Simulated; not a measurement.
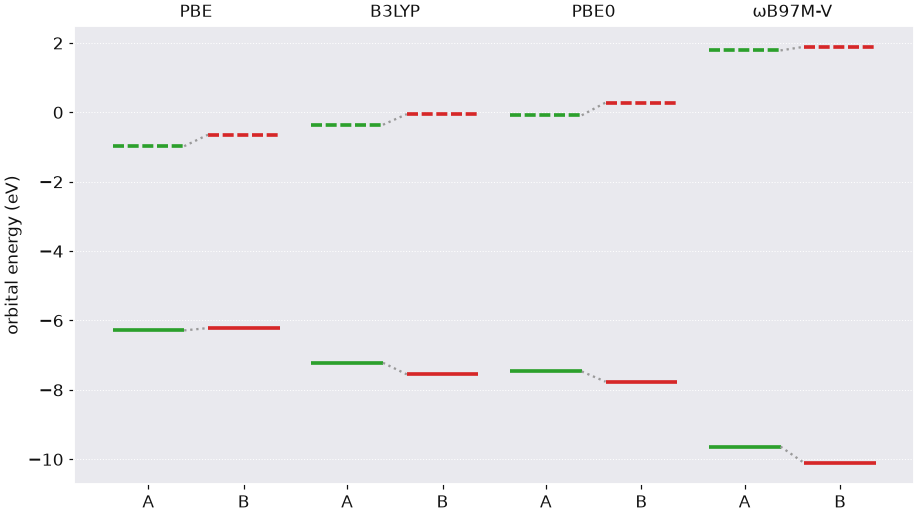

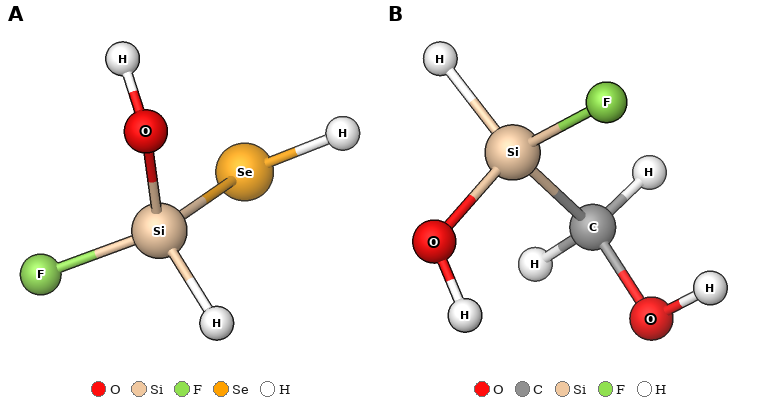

One change: A, SiH₃SeOF (SMILES O[Si@@H](F)[SeH]), becomes B, CH₅FO₂Si (SMILES OC[Si@@H](O)F). SeH on Si is replaced by CH₃O (bound through C). HOMO (solid) and LUMO (dashed) computed in def2-TZVPP at PBE0-D4/def2-TZVP geometries, both minima by their frequencies, gas phase. Empty levels above zero depend strongly on the basis.

What does the change do to HOMO and LUMO?

Answer. PBE: the HOMO rises by 0.07 eV, the LUMO rises by 0.33 eV, and the separation goes from 5.31 to 5.57 eV. B3LYP: the HOMO falls by 0.33 eV, the LUMO rises by 0.31 eV, and the separation goes from 6.86 to 7.50 eV. PBE0: the HOMO falls by 0.30 eV, the LUMO rises by 0.37 eV, and the separation goes from 7.38 to 8.05 eV. ωB97M-V: the HOMO falls by 0.48 eV, the LUMO rises by 0.11 eV, and the separation goes from 11.42 to 12.00 eV.

Do the functionals agree on the effect?

Answer. Not on every direction; the HOMO shift lies between −0.48 and 0.07 eV and the LUMO shift between 0.11 and 0.37 eV, while the separations themselves differ by up to 6.4 eV between functionals.

Caveats: one conformer of each flexible molecule.
